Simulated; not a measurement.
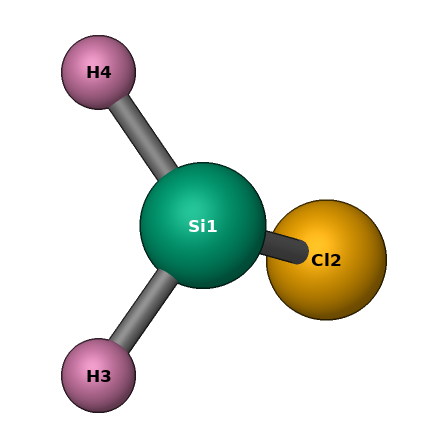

The questions are on Mulliken charges. State: neutral, doublet. The computed structure is the end point of a PBE0-D4/def2-TZVP optimisation. Method: UKS PBE0-D4/def2-TZVP.

Give the Mulliken charges atom by atom.

| atom | value (e) |
| --- | --- |
| Si1 | 0.21 |
| Cl2 | −0.22 |
| H3 | 0.01 |
| H4 | 0.01 |

Mulliken values depend strongly on the basis set and can even reverse the polarity of a bond.

Cost: the PBE0-D4/def2-TZVP relaxation behind this (4 atoms in its input) took 2.4 s of wall time on 4 threads (processor not recorded). The program was a development build.
